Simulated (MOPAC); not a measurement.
# A workflow on C4H7 (SMILES [CH2]C1CC1)

We compute a structure relaxation (doublet C4H7, PM7), then vibrational wavenumbers (doublet C4H7, PM7), then energy and one-electron properties (doublet C4H7, PM7), then the energy (singlet [C4H7]−, PM7), then a geometry optimisation (singlet [C4H7]−, PM7) of C4H7. 

Program for the calculation: MOPAC 23.2.5.

7 further runs of the same task are left out: 7 set aside as unsound or not needed.

## 1. The molecule

C4H7: 11 atoms, total charge 0, spin state doublet. SMILES: `[CH2]C1CC1`. All atoms were displaced at random from a relaxed shape. The run starts from this shape.

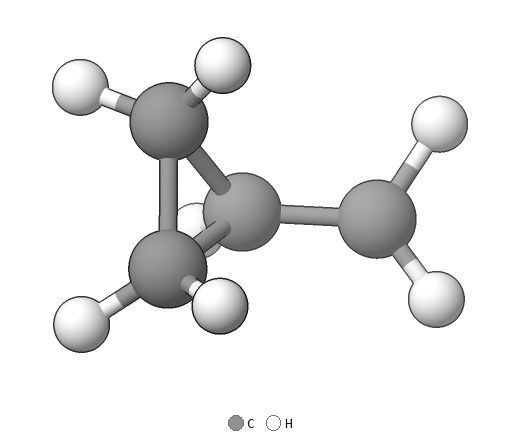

The structure, seen from a chosen angle (carbon grey, hydrogen white).

## 2. A structure relaxation at PM7 (run 1)

Contents of calc.mop:

```
PM7 EF PRECISE GNORM=0.01 CYCLES=300 AUX(PRECISION=6) THREADS=1
C4H7, PM7
[CH2]C1CC1
C     0.000000  0    0.000000  0    0.000000  0   0   0   0
C     1.419964  1    0.000000  0    0.000000  0   1   0   0
C     1.555050  1  118.308820  1    0.000000  0   2   1   0
C     1.540816  1  121.673270  1   71.740890  1   2   1   3
H     1.202043  1  120.211210  1  -52.758700  1   1   2   4
H     1.060862  1  110.588670  1 -177.816640  1   1   5   2
H     1.113635  1  115.546050  1  -86.241440  1   2   1   6
H     1.026586  1  117.366920  1  142.403200  1   3   2   7
H     1.096984  1  112.161420  1  142.740450  1   3   8   2
H     1.068410  1  115.815020  1    1.264350  1   4   2   7
H     1.048315  1  119.861260  1 -143.998850  1   4  10   3
```

Started as:

```sh
$ mopac calc.mop
```

calc.out:

```text
MOPAC v23.2.5
PM7 CALCULATION RESULTS
[...]
 *  GNORM      - EXIT WHEN GRADIENT NORM DROPS BELOW 0.010
[...]
           Empirical Formula: C4 H7  =    11 atoms
      MOLECULAR POINT GROUP   :   Cs
[...]
 CYCLE:     1 TIME:   0.004 TIME LEFT:  2.00D  GRAD.:    99.265 HEAT:  50.93024
[...]
 CYCLE:    46 TIME:   0.000 TIME LEFT:  2.00D  GRAD.:     0.007 HEAT:  39.39594
[...]
     SCF FIELD WAS ACHIEVED
[...]
          FINAL HEAT OF FORMATION =         39.39594 KCAL/MOL =     164.83260 KJ/MOL
          COSMO AREA              =        105.35 SQUARE ANGSTROMS
          COSMO VOLUME            =         90.13 CUBIC ANGSTROMS
          GRADIENT NORM           =          0.00663          =       0.00200 PER ATOM
          IONIZATION POTENTIAL    =          8.943521 EV
          ALPHA SOMO LUMO (EV)    =         -8.944  2.398
          BETA  SOMO LUMO (EV)    =        -11.438  0.351
          NO. OF ALPHA ELECTRONS  =         12
          NO. OF BETA  ELECTRONS  =         11
          MOLECULAR WEIGHT        =         55.0993         POINT GROUP:  Cs
[...]
 DIPOLE           X         Y         Z       TOTAL
 POINT-CHG.     0.300     0.073     0.049     0.313
 HYBRID         0.000     0.030     0.020     0.036
 SUM            0.301     0.103     0.070     0.325
[...]
                    (S**2)  =    0.756755
[...]
 * JOB ENDED NORMALLY *
[...]
```

It took 0.14 s on 1 thread of AMD EPYC 9R45 (Zen 5), shared host.

Step by step:

| step | energy from the first frame kept (eV) |
| --- | --- |
| 0 | 0.0000 |
| 2 | -0.3748 |
| 4 | -0.4265 |
| 6 | -0.4403 |
| 8 | -0.4446 |
| 10 | -0.4453 |
| 12 | -0.4453 |
| 14 | -0.4454 |
| 16 | -0.4454 |
| 18 | -0.4454 |
| 20 | -0.4455 |
| 22 | -0.4459 |
| 24 | -0.4466 |
| 26 | -0.4620 |
| 28 | -0.4889 |
| 30 | -0.4985 |
| 32 | -0.4997 |
| 34 | -0.5001 |
| 36 | -0.5002 |
| 38 | -0.5002 |
| 40 | -0.5002 |
| 42 | -0.5002 |
| 44 | -0.5002 |
| 45 | -0.5002 |

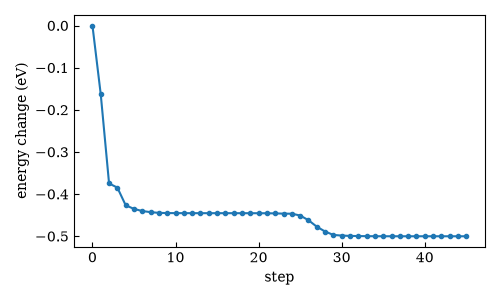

Energy along the run.

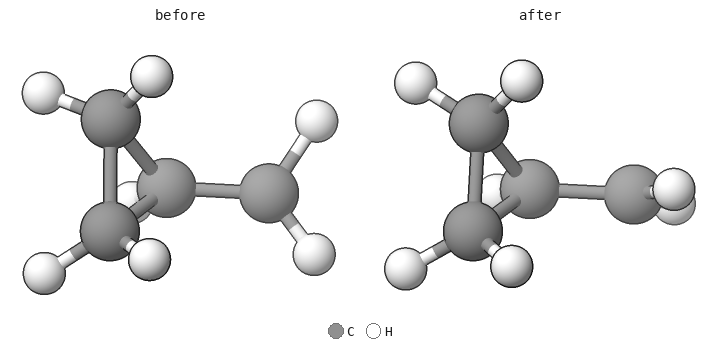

Before and after, at one scale.

After the run. Bond lengths: C1–C2 1.441 Å, C2–C3 1.530 Å, C2–C4 1.530 Å, C3–C4 1.500 Å, C1–H5 1.067 Å, C1–H6 1.067 Å, C2–H7 1.098 Å, C3–H8 1.086 Å, C3–H9 1.086 Å, C4–H10 1.086 Å, C4–H11 1.086 Å. Some angles: C1–C2–C3 119.0°, C1–C2–C4 119.0°, C3–C2–C4 58.7°, C2–C3–C4 60.6°, C2–C4–C3 60.6°, C1–C2–H7 114.8°, C3–C2–H7 117.0°, C4–C2–H7 117.0°, C2–C1–H5 121.7°, C2–C1–H6 121.3°.

## 3. Vibrational wavenumbers at PM7 (run 2)

Contents of input.mop:

```
PM7 THERMO(250,350,50) FORCE PRECISE DOUBLET THREADS=1 AUX(PRECISION=6)
PM7 frequencies
[CH2]C1CC1
C      0.000000 +1     0.000000 +1     0.000000 +1
C      1.441389 +1     0.000000 +1     0.000000 +1
C      2.182971 +1     1.337959 +1     0.000000 +1
C      2.183027 +1     0.496905 +1     1.242220 +1
H     -0.560280 +1     0.751529 +1     0.509297 +1
H     -0.554219 +1    -0.754482 +1    -0.511320 +1
H      1.902407 +1    -0.825597 +1    -0.559025 +1
H      1.612126 +1     2.261637 +1    -0.028773 +1
H      3.087843 +1     1.436815 +1    -0.591590 +1
H      3.087933 +1    -0.015647 +1     1.553636 +1
H      1.612235 +1     0.813192 +1     2.110569 +1
```

Started as:

```sh
$ mopac input.mop
```

input.out:

```text
MOPAC v23.2.5
PM7 CALCULATION RESULTS
[...]
           Empirical Formula: C4 H7  =    11 atoms
      MOLECULAR POINT GROUP   :   Cs
[...]
 DIPOLE           X         Y         Z       TOTAL
 POINT-CHG.     0.300     0.073     0.049     0.313
 HYBRID         0.000     0.030     0.020     0.036
 SUM            0.301     0.103     0.070     0.325
          GRADIENT NORM =   0.01524
[...]
          ZERO POINT ENERGY      55.902 KCAL/MOL
[...]
 FREQUENCY           148.39         C  1 -- H  6         +36.4% (241.9%)      0.0%
[...]
 FREQUENCY           325.99         C  3 -- C  4         +19.2% (152.3%)      0.0%
[...]
 FREQUENCY          2761.70         C  2 -- H  7         +69.2% ( 84.1%)    100.0%
[...]
 FREQUENCY          2783.12         C  3 -- H  9         +20.1% ( 44.3%)     96.3%
[...]
 FREQUENCY          2790.65         C  1 -- H  5         +41.9% ( 63.6%)     96.5%
[...]
 FREQUENCY          2791.43         C  3 -- H  9         +24.7% ( 49.0%)     95.2%
[...]
           FORCE CONSTANT IN CARTESIAN COORDINATES (Millidynes/A)
    ATOM   CHEMICAL       X               Y               Z
   NUMBER   SYMBOL  FORCE CONSTANT  FORCE CONSTANT  FORCE CONSTANT
      1       C        8.891393        5.087177        3.153708
      2       C        9.307639        6.595106        4.733197
      3       C        6.033817        7.901703        5.629573
      4       C        6.033690        4.547885        8.983518
      5       H        1.831149        2.233323        1.116502
      6       H        1.799615        2.247539        1.118188
      7       H        1.511552        2.716924        1.536956
      8       H        1.548587        3.373779        0.629973
      9       H        3.052781        0.798433        1.688956
     10       H        3.052617        1.345696        1.141857
[...]
 * JOB ENDED NORMALLY *
[...]
```

Run time: 0.26 s. Hardware: 1 thread of AMD EPYC 9R45 (Zen 5), shared host.

## 4. Energy and one-electron properties at PM7 (run 3)

Contents of job.mop:

```
pm7 1scf super doublet mullik uhf pi threads=1 aux(precision=6)
properties of C4H7

C      0.000000 1     0.000000 1     0.000000 1
C      1.441389 1     0.000000 1     0.000000 1
C      2.182971 1     1.337959 1     0.000000 1
C      2.183027 1     0.496905 1     1.242220 1
H     -0.560280 1     0.751529 1     0.509297 1
H     -0.554219 1    -0.754482 1    -0.511320 1
H      1.902407 1    -0.825597 1    -0.559025 1
H      1.612126 1     2.261637 1    -0.028773 1
H      3.087843 1     1.436815 1    -0.591590 1
H      3.087933 1    -0.015647 1     1.553636 1
H      1.612235 1     0.813192 1     2.110569 1
```

Started as:

```sh
$ mopac job.mop
```

job.out:

```text
MOPAC v23.2.5
PM7 CALCULATION RESULTS
[...]
           Empirical Formula: C4 H7  =    11 atoms
      MOLECULAR POINT GROUP   :   Cs
[...]
     SCF FIELD WAS ACHIEVED
[...]
          FINAL HEAT OF FORMATION =         39.39593 KCAL/MOL =     164.83259 KJ/MOL
          COSMO AREA              =        105.35 SQUARE ANGSTROMS
          COSMO VOLUME            =         90.13 CUBIC ANGSTROMS
          IONIZATION POTENTIAL    =          8.943546 EV
          ALPHA SOMO LUMO (EV)    =         -8.944  2.398
          BETA  SOMO LUMO (EV)    =        -11.438  0.351
          NO. OF ALPHA ELECTRONS  =         12
          NO. OF BETA  ELECTRONS  =         11
          MOLECULAR WEIGHT        =         55.0993         POINT GROUP:  Cs
[...]
              NET ATOMIC CHARGES AND DIPOLE CONTRIBUTIONS
  ATOM NO.   TYPE          CHARGE      No. of ELECS.   s-Pop       p-Pop
    1          C          -0.301649        4.3016     1.11475     3.18690
    2          C          -0.145129        4.1451     1.04012     3.10501
    3          C          -0.306149        4.3061     1.05318     3.25297
    4          C          -0.306158        4.3062     1.05318     3.25298
    5          H           0.138137        0.8619     0.86186
    6          H           0.139109        0.8609     0.86089
    7          H           0.155615        0.8444     0.84438
    8          H           0.158204        0.8418     0.84180
    9          H           0.154908        0.8451     0.84509
   10          H           0.154908        0.8451     0.84509
   11          H           0.158203        0.8418     0.84180
 DIPOLE           X         Y         Z       TOTAL
[...]
                    (S**2)  =    0.756760
[...]
 * JOB ENDED NORMALLY *
[...]
```

Run time: 0.04 s. Hardware: 1 thread of AMD EPYC 9R45 (Zen 5), shared host.

Atomic charges (e):

| atom | program's own | Mulliken |
| --- | --- | --- |
| C1 | -0.302 | -0.388 |
| C2 | -0.145 | -0.214 |
| C3 | -0.306 | -0.411 |
| C4 | -0.306 | -0.411 |
| H5 | +0.138 | +0.187 |
| H6 | +0.139 | +0.188 |
| H7 | +0.156 | +0.210 |
| H8 | +0.158 | +0.212 |
| H9 | +0.155 | +0.208 |
| H10 | +0.155 | +0.208 |
| H11 | +0.158 | +0.212 |

## 5. The singlet anion: a single-point energy at PM7 (run 4)

Contents of run.mop:

```
CHARGE=-1 DISP 1SCF PM7 THREADS=1 AUX(PRECISION=6)
PM7 energy

C      0.000000 +1     0.000000 +1     0.000000 +1
C      1.441389 +1     0.000000 +1     0.000000 +1
C      2.182971 +1     1.337959 +1     0.000000 +1
C      2.183027 +1     0.496905 +1     1.242220 +1
H     -0.560280 +1     0.751529 +1     0.509297 +1
H     -0.554219 +1    -0.754482 +1    -0.511320 +1
H      1.902407 +1    -0.825597 +1    -0.559025 +1
H      1.612126 +1     2.261637 +1    -0.028773 +1
H      3.087843 +1     1.436815 +1    -0.591590 +1
H      3.087933 +1    -0.015647 +1     1.553636 +1
H      1.612235 +1     0.813192 +1     2.110569 +1
```

Started as:

```sh
$ mopac run.mop
```

run.out:

```text
MOPAC v23.2.5
PM7 CALCULATION RESULTS
[...]
           Empirical Formula: C4 H7  =    11 atoms
      MOLECULAR POINT GROUP   :   Cs
[...]
     SCF FIELD WAS ACHIEVED
[...]
                              SUM =         35.57179 KCAL/MOL = FINAL HEAT OF FORMATION
          TOTAL ENERGY            =       -584.15706 EV
          ELECTRONIC ENERGY       =      -2096.67025 EV
          CORE-CORE REPULSION     =       1512.51319 EV
          COSMO AREA              =        105.35 SQUARE ANGSTROMS
          COSMO VOLUME            =         90.13 CUBIC ANGSTROMS
          IONIZATION POTENTIAL    =          0.753619 EV
          HOMO LUMO ENERGIES (EV) =         -0.754  8.517
          NO. OF FILLED LEVELS    =         12
          MOLECULAR WEIGHT        =         55.0993         POINT GROUP:  Cs
[...]
              NET ATOMIC CHARGES AND DIPOLE CONTRIBUTIONS
  ATOM NO.   TYPE          CHARGE      No. of ELECS.   s-Pop       p-Pop
    1          C          -0.968077        4.9681     1.01774     3.95034
    2          C           0.138343        3.8617     1.03240     2.82925
    3          C          -0.462004        4.4620     1.03767     3.42434
    4          C          -0.461963        4.4620     1.03766     3.42430
    5          H           0.107405        0.8926     0.89259
    6          H           0.098823        0.9012     0.90118
    7          H           0.075630        0.9244     0.92437
    8          H           0.132837        0.8672     0.86716
    9          H           0.103086        0.8969     0.89691
   10          H           0.103088        0.8969     0.89691
   11          H           0.132833        0.8672     0.86717
 DIPOLE           X         Y         Z       TOTAL
[...]
 * JOB ENDED NORMALLY *
[...]
```

It took 0.04 s on 1 thread of AMD EPYC 9R45 (Zen 5), shared host.

## 6. The singlet anion: a geometry optimisation at PM7 (run 5)

run.mop, as its differences from that of step 5:

```diff
@@ -1,3 +1,3 @@
-CHARGE=-1 DISP 1SCF PM7 THREADS=1 AUX(PRECISION=6)
-PM7 energy
+PM7 GNORM=0.01 CHARGE=-1 EF CYCLES=200 AUX(PRECISION=6) THREADS=1
+
```

Started as:

```sh
$ mopac run.mop
```

run.out:

```text
MOPAC v23.2.5
PM7 CALCULATION RESULTS
[...]
 *  GNORM      - EXIT WHEN GRADIENT NORM DROPS BELOW 0.010
[...]
           Empirical Formula: C4 H7  =    11 atoms
      MOLECULAR POINT GROUP   :   Cs
[...]
 CYCLE:     1 TIME:   0.004 TIME LEFT:  2.00D  GRAD.:    70.699 HEAT:  35.57179
[...]
 CYCLE:    41 TIME:   0.000 TIME LEFT:  2.00D  GRAD.:     0.010 HEAT:  33.63159
[...]
     SCF FIELD WAS ACHIEVED
[...]
          FINAL HEAT OF FORMATION =         33.63159 KCAL/MOL =     140.71456 KJ/MOL
          COSMO AREA              =        104.83 SQUARE ANGSTROMS
          COSMO VOLUME            =         89.52 CUBIC ANGSTROMS
          GRADIENT NORM           =          0.00985          =       0.00297 PER ATOM
          IONIZATION POTENTIAL    =          0.926804 EV
          HOMO LUMO ENERGIES (EV) =         -0.927  8.482
          NO. OF FILLED LEVELS    =         12
          MOLECULAR WEIGHT        =         55.0993         POINT GROUP:  Cs
[...]
 DIPOLE           X         Y         Z       TOTAL
 POINT-CHG.     3.122     0.421     0.285     3.164
 HYBRID         0.479     0.403     0.273     0.683
 SUM            3.602     0.825     0.558     3.737
[...]
 * JOB ENDED NORMALLY *
[...]
```

Wall time 0.12 s (1 thread of AMD EPYC 9R45 (Zen 5), shared host).

Steps, from the record of the run:

| step | energy from the first frame kept (eV) | largest force (eV/Å) |
| --- | --- | --- |
| 0 | 0.0000 | 2.3115 |
| 2 | -0.0275 | 1.6563 |
| 4 | -0.0615 | 0.6810 |
| 6 | -0.0760 | 0.2832 |
| 8 | -0.0788 | 0.2196 |
| 10 | -0.0811 | 0.0848 |
| 12 | -0.0831 | 0.0589 |
| 14 | -0.0836 | 0.0663 |
| 16 | -0.0840 | 0.0408 |
| 18 | -0.0841 | 0.0104 |
| 20 | -0.0841 | 0.0077 |
| 22 | -0.0841 | 0.0033 |
| 24 | -0.0841 | 0.0022 |
| 26 | -0.0841 | 0.0017 |
| 28 | -0.0841 | 0.0011 |
| 30 | -0.0841 | 0.0011 |
| 32 | -0.0841 | 0.0007 |
| 34 | -0.0841 | 0.0006 |
| 36 | -0.0841 | 0.0006 |
| 38 | -0.0841 | 0.0003 |
| 40 | -0.0841 | 0.0002 |

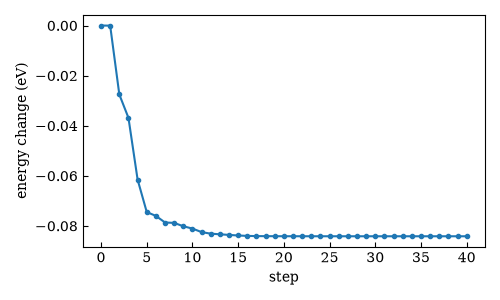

Energy along the run.

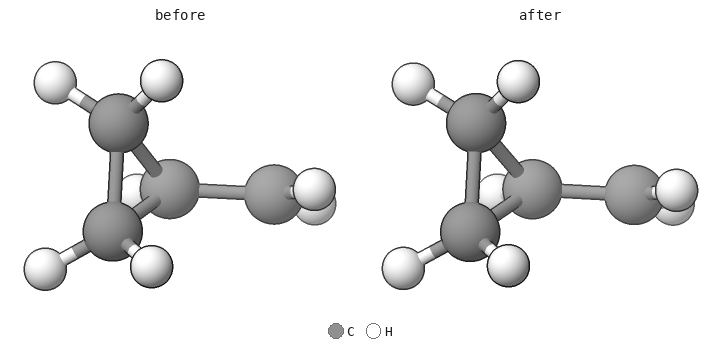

Before and after, at one scale.

After the run. Bond lengths: C1–C2 1.408 Å, C2–C3 1.560 Å, C2–C4 1.560 Å, C3–C4 1.512 Å, C1–H5 1.051 Å, C1–H6 1.050 Å, C2–H7 1.101 Å, C3–H8 1.076 Å, C3–H9 1.073 Å, C4–H10 1.073 Å, C4–H11 1.076 Å. Some angles: C1–C2–C3 122.9°, C1–C2–C4 122.9°, C3–C2–C4 58.0°, C2–C3–C4 61.0°, C2–C4–C3 61.0°, C1–C2–H7 114.9°, C3–C2–H7 113.2°, C4–C2–H7 113.2°, C2–C1–H5 122.3°, C2–C1–H6 122.1°.

## 7. Results

| quantity | value |
| --- | --- |
| run 1, PM7: dipole moment | 0.33 D |
| run 1, PM7: HOMO energy (over α and β) | -8.94 eV |
| run 1, PM7: LUMO energy (over α and β) | 0.35 eV |
| run 1, PM7: heat of formation | 39.4 kcal/mol |
| run 1, PM7: ⟨S²⟩ | 0.757 |
| run 2, PM7: lowest harmonic wavenumber | 148 cm⁻¹ |
| run 2, PM7: highest harmonic wavenumber | 2791 cm⁻¹ |
| run 2, PM7: zero-point energy | 233.9 kJ/mol |
| singlet anion, run 4: total energy | -21.46738 Eh |
| singlet anion, run 4: HOMO energy | -0.75 eV |
| singlet anion, run 4: LUMO energy | 8.52 eV |
| singlet anion, run 4: HOMO–LUMO gap | 9.27 eV |
| singlet anion, run 4: dispersion energy | -1.10 kJ/mol |
| singlet anion, run 4: heat of formation | 35.6 kcal/mol |
| singlet anion, run 5: HOMO energy | -0.93 eV |
| singlet anion, run 5: LUMO energy | 8.48 eV |
| singlet anion, run 5: HOMO–LUMO gap | 9.41 eV |
| singlet anion, run 5: heat of formation | 33.6 kcal/mol |
| vertical electron affinity (to the singlet anion) | 0.166 eV |
| adiabatic electron affinity (to the singlet anion, no zero-point term) | 0.250 eV |

In words: At fixed nuclei the extra electron is bound by 0.17 eV (16.0 kJ/mol). A minimal valence basis can't be trusted even for the sign of an electron affinity. The adiabatic electron affinity (to the singlet anion, no zero-point term) is 0.25 eV (5.8 kcal/mol). The optimisation (run 1, PM7) took 45 steps and changed the energy by -0.500 eV. All 27 modes (run 2, PM7) are real, so the shape is a minimum at this level. The optimisation (singlet anion, run 5) took 40 steps and changed the energy by -0.084 eV.
